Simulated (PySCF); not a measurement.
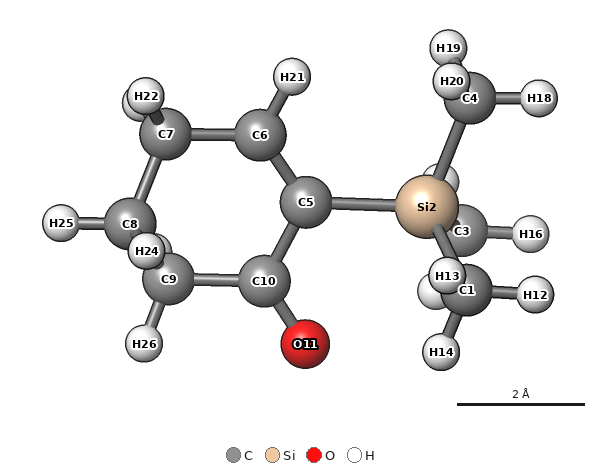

**Figure 1.** The input geometry of run A (ball-and-stick view, seen at a tilt; atoms are numbered from 1 in the order of the input). Bond lengths as drawn: C–C 1.34 to 1.52 Å, C–H 1.08 to 1.10 Å, C–O 1.21 Å and C–Si 1.91 Å.

## Two runs on C₉H₁₆OSi

System: C₉H₁₆OSi, SMILES C[Si](C)(C)C1=CCCCC1=O.
Method of run A: GIAO CAM-B3LYP/6-31G* NMR shielding, non-relativistic, gas phase (PySCF 2.14.0).

The geometry comes from this level: GFN2-xTB. Text and figures count atoms from 1; the logs count them from 0 in places.

### The input, run A
```
{"job": {"xc": "CAM-B3LYP", "basis": "6-31G*", "kind": "nmr", "pop": false}, "charge": 0, "multiplicity": 1}
C     -2.204491     1.578702     0.798713
Si    -1.606312    -0.036116    -0.017213
C     -2.186140    -0.176924    -1.826773
C     -2.280748    -1.525381     0.969443
C      0.297937    -0.097259     0.037005
C      1.024579    -1.006387     0.694186
C      2.516912    -1.008222     0.758642
C      3.081211     0.372413     0.440901
C      2.458322     0.894486    -0.848029
C      0.951805     0.971860    -0.726012
O      0.304829     1.848248    -1.262609
H     -3.288070     1.647717     0.783248
H     -1.884026     1.645158     1.834771
H     -1.807432     2.439385     0.271502
H     -1.860834    -1.109573    -2.279320
H     -3.269029    -0.137447    -1.895113
H     -1.785218     0.638239    -2.419314
H     -3.365410    -1.525150     0.954615
H     -1.951288    -2.470661     0.550119
H     -1.970945    -1.495766     2.009127
H      0.527385    -1.811077     1.219274
H      2.845677    -1.342266     1.745640
H      2.891570    -1.738287     0.031019
H      2.841792     1.057003     1.258241
H      4.168012     0.327909     0.345547
H      2.848527     1.877939    -1.115369
H      2.681490     0.207879    -1.671056
```

The first line tells a small driver script what to run in PySCF; the rest is the geometry in Å.

Command:
```bash
OMP_NUM_THREADS=1 python <driver script> task.json out
```

Hardware: 1 CPU thread, shared host.

### Output, shortened to warnings, some set-up lines, iterations and results (run A)
```
coarse grid: 22408 points
[...]
cycle   1  E = -716.9839386653  dE =  1.657e+00  |g| = 9.089e-01  |ddm| = 4.660e+00
cycle   2  E = -716.7808552308  dE =  2.031e-01  |g| = 1.413e+00  |ddm| = 2.348e+00
cycle   3  E = -717.1665140077  dE = -3.857e-01  |g| = 1.757e-01  |ddm| = 1.651e+00
cycle   4  E = -717.1735614196  dE = -7.047e-03  |g| = 5.214e-02  |ddm| = 2.067e-01
cycle   5  E = -717.1742384254  dE = -6.770e-04  |g| = 8.503e-03  |ddm| = 6.658e-02
cycle   6  E = -717.1742555358  dE = -1.711e-05  |g| = 4.621e-03  |ddm| = 1.572e-02
cycle   7  E = -717.1742614480  dE = -5.912e-06  |g| = 1.640e-03  |ddm| = 6.582e-03
cycle   8  E = -717.0758651393  dE = -2.923e-05  |g| = 5.981e-03  |ddm| = 2.072e-02
cycle   9  E = -717.0758646437  dE =  4.956e-07  |g| = 6.567e-03  |ddm| = 1.134e-02
cycle  10  E = -717.0758745529  dE = -9.909e-06  |g| = 1.265e-03  |ddm| = 6.531e-03
cycle  11  E = -717.0758748687  dE = -3.158e-07  |g| = 2.384e-04  |ddm| = 1.207e-03
cycle  12  E = -717.0758748784  dE = -9.660e-09  |g| = 1.216e-04  |ddm| = 3.689e-04
cycle  13  E = -717.0758748821  dE = -3.681e-09  |g| = 2.634e-05  |ddm| = 1.494e-04
cycle  14  E = -717.0758748823  dE = -2.112e-10  |g| = 8.717e-06  |ddm| = 4.538e-05
converged SCF energy = -717.0758748823

GIAO shielding tensors (ppm)
atom      isotropic    diamagn.    paramagn.     s11        s22        s33       span
  0 C      194.525     251.761     -57.237    191.386    191.983    200.205      8.820
  1 Si     416.778     884.660    -467.883    407.116    411.429    431.789     24.673
  2 C      195.888     251.666     -55.778    192.129    194.578    200.956      8.827
  3 C      197.012     251.148     -54.136    193.213    198.081    199.741      6.528
  4 C       57.716     258.594    -200.879    -29.250     40.986    161.412    190.662
  5 C       43.890     257.859    -213.969    -76.759     43.317    165.112    241.872
  6 C      167.083     247.002     -79.919    156.271    169.434    175.545     19.274
  7 C      169.781     244.215     -74.434    159.723    170.760    178.859     19.136
  8 C      157.023     251.398     -94.375    148.676    150.749    171.645     22.969
  9 C        1.744     246.994    -245.250    -69.894    -46.198    121.323    191.217
 10 O     -252.783     403.085    -655.868   -798.739   -308.027    348.417   1147.156
 11 H       32.462      30.261       2.202     28.341     29.855     39.191     10.850
 12 H       32.564      32.264       0.300     28.620     30.488     38.584      9.964
 13 H       31.659      32.121      -0.462     26.571     30.235     38.172     11.602
 14 H       32.668      32.149       0.519     28.688     30.456     38.860     10.172
 15 H       32.507      30.217       2.290     28.388     29.896     39.236     10.849
 16 H       31.809      32.070      -0.261     26.704     30.537     38.188     11.484
 17 H       32.479      30.223       2.255     28.140     30.239     39.056     10.916
 18 H       32.541      32.260       0.281     28.765     29.971     38.889     10.124
 19 H       32.526      32.311       0.216     28.775     29.982     38.822     10.047
 20 H       25.299      34.967      -9.668     21.264     22.558     32.075     10.811
 21 H       30.283      29.648       0.635     25.923     29.195     35.732      9.809
 22 H       30.123      30.200      -0.077     26.637     28.672     35.061      8.424
 23 H       30.445      30.386       0.059     27.167     28.946     35.221      8.054
 24 H       30.558      28.378       2.181     25.683     29.023     36.969     11.285
 25 H       30.088      29.659       0.429     26.033     29.613     34.618      8.585
 26 H       30.111      31.193      -1.081     27.813     28.770     33.751      5.937
```

Run B used a changed input.

### The two runs side by side

| quantity | run A | run B |
| --- | --- | --- |
| outcome | converged | converged |
| total energy (hartree) | −717.075875 | −716.950369 |
| HOMO (eV) | −8.06 | −9.41 |
| LUMO (eV) | 0.11 | 1.17 |
| dipole moment (D) | 3.26 | 3.27 |
| shielding of C1 (ppm) | 194.5 | 200.4 |
| shielding of C3 (ppm) | 195.9 | 201.6 |
| shielding of C4 (ppm) | 197.0 | 202.5 |
| shielding of C5 (ppm) | 57.7 | 62.0 |
| shielding of C7 (ppm) | 167.1 | 174.2 |
| shielding of C8 (ppm) | 169.8 | 177.4 |
| shielding of C9 (ppm) | 157.0 | 163.5 |
| SCF iterations | 14 | 15 |
| basis functions | 190 | 190 |
| wall time (shared host) | 63 s | 93 s |

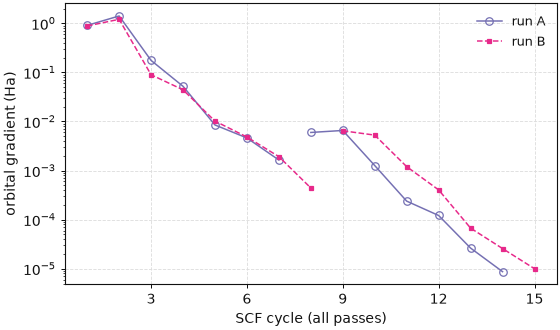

**Figure 2.** Convergence of the two runs: orbital gradient against the SCF cycle. A break in a curve parts two SCF passes (coarse and final grid). Run A takes 14 cycles in all, and run B takes 15.

What was changed in the input?

The change (lines with − go, lines with + come):
```diff
-"xc": "CAM-B3LYP"
+"xc": "LC-wPBE"
```

The total energies belong to different methods, so their difference says nothing on which is more stable or more accurate. The HOMO goes from −8.06 to −9.41 eV. The LUMO goes from 0.11 to 1.17 eV. Of all shieldings, the largest change is that of C8, by +7.6 ppm. The functional changes from CAM-B3LYP to LC-wPBE. The SCF takes 15 iterations against 14.

### Output, shortened to warnings, some set-up lines, iterations and results (run B)
```
coarse grid: 22408 points
[...]
cycle   1  E = -716.8999318707  dE =  1.994e+00  |g| = 8.827e-01  |ddm| = 4.605e+00
cycle   2  E = -716.8122134240  dE =  8.772e-02  |g| = 1.209e+00  |ddm| = 1.971e+00
cycle   3  E = -717.0813907173  dE = -2.692e-01  |g| = 8.968e-02  |ddm| = 1.245e+00
cycle   4  E = -717.0837414956  dE = -2.351e-03  |g| = 4.421e-02  |ddm| = 1.404e-01
cycle   5  E = -717.0843161751  dE = -5.747e-04  |g| = 1.019e-02  |ddm| = 6.451e-02
[... 5 lines ...]
cycle  11  E = -716.9503682815  dE = -6.036e-06  |g| = 1.202e-03  |ddm| = 4.887e-03
cycle  12  E = -716.9503685386  dE = -2.571e-07  |g| = 4.039e-04  |ddm| = 1.106e-03
cycle  13  E = -716.9503685788  dE = -4.022e-08  |g| = 6.718e-05  |ddm| = 6.714e-04
cycle  14  E = -716.9503685802  dE = -1.337e-09  |g| = 2.578e-05  |ddm| = 1.345e-04
cycle  15  E = -716.9503685805  dE = -2.688e-10  |g| = 1.001e-05  |ddm| = 5.275e-05
converged SCF energy = -716.9503685805

GIAO shielding tensors (ppm)
atom      isotropic    diamagn.    paramagn.     s11        s22        s33       span
  0 C      200.438     252.940     -52.502    197.854    198.511    204.949      7.095
  1 Si     419.082     884.880    -465.798    408.166    413.417    435.663     27.497
  2 C      201.629     252.853     -51.224    198.554    200.688    205.647      7.093
  3 C      202.519     252.406     -49.887    199.354    203.643    204.561      5.206
  4 C       61.977     259.311    -197.334    -28.930     47.907    166.952    195.882
  5 C       46.690     257.650    -210.960    -78.384     46.627    171.828    250.212
  6 C      174.172     246.454     -72.282    163.518    176.611    182.386     18.867
  7 C      177.421     244.053     -66.632    167.782    178.175    186.306     18.524
  8 C      163.527     250.809     -87.282    155.200    156.267    179.114     23.915
  9 C        3.484     247.041    -243.556    -69.543    -46.075    126.071    195.613
 10 O     -252.684     402.018    -654.702   -811.860   -302.941    356.749   1168.610
 11 H       32.476      30.193       2.283     28.080     29.754     39.595     11.515
 12 H       32.571      32.167       0.404     28.349     30.403     38.963     10.613
 13 H       31.709      32.007      -0.298     26.376     30.156     38.595     12.218
 14 H       32.670      32.069       0.601     28.420     30.367     39.224     10.803
 15 H       32.514      30.152       2.361     28.121     29.781     39.640     11.518
 16 H       31.863      31.969      -0.107     26.522     30.462     38.603     12.081
 17 H       32.454      30.136       2.318     27.819     30.098     39.444     11.625
 18 H       32.533      32.202       0.330     28.555     29.826     39.217     10.662
 19 H       32.519      32.248       0.271     28.564     29.838     39.154     10.589
 20 H       25.201      34.775      -9.574     21.271     22.460     31.871     10.600
 21 H       30.324      29.789       0.535     25.666     29.043     36.263     10.596
 22 H       30.194      30.107       0.086     26.502     28.528     35.552      9.050
 23 H       30.512      29.914       0.598     27.036     28.787     35.712      8.676
 24 H       30.593      28.947       1.646     25.433     28.831     37.515     12.083
 25 H       30.056      29.836       0.220     25.643     29.457     35.069      9.426
 26 H       30.165      30.934      -0.768     27.659     28.642     34.194      6.536
```

Hardware for the timed runs behind this: one thread of Arm Neoverse V1. The machines were shared with other jobs.
